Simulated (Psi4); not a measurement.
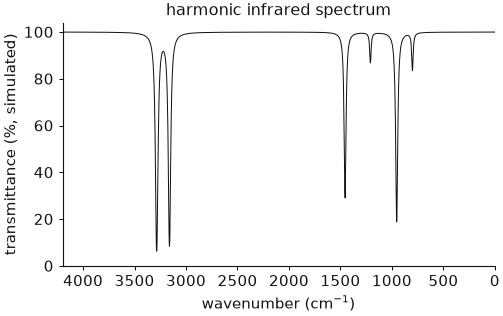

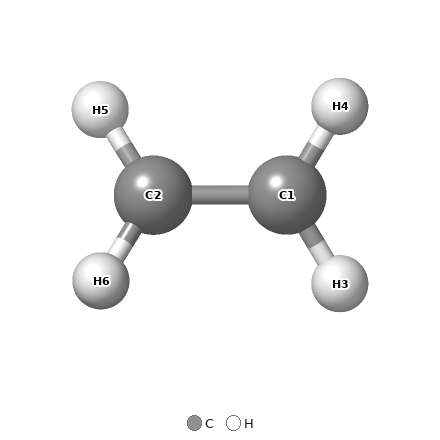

Infrared spectrum of C₂H₄⁺, SMILES [CH2][CH2+], doublet. Unscaled harmonic wavenumbers and double-harmonic intensities, M06-2X/6-31G(d,p) with Psi4 1.11, at a geometry relaxed at this level, isolated molecule. Lorentzian lines of 16 cm⁻¹ full width. Close modes add up in the curve.

Which lines are the most intense?

3285.0 cm⁻¹ (85.0 km/mol), 3160.7 cm⁻¹ (76.5 km/mol) and 953.3 cm⁻¹ (51.8 km/mol).

List the modes.

```tsv
cm⁻¹	km/mol
368.0	0.0
800.3	5.4
953.3	51.8
1099.9	0.0
1208.8	4.3
1292.7	0.0
1454.6	38.7
1564.9	0.0
3160.7	76.5
3163.9	0.0
3270.7	1.4
3285.0	85.0
```

Known limits of this run: double-zeta basis.

The Psi4 run behind this (6 atoms in its input) took 4 min (wall time) on one thread of Intel Xeon Platinum 8375C (Ice Lake). Launch command: `psi4 input.dat output.dat -n 1`. The host was shared, so the time is rough.
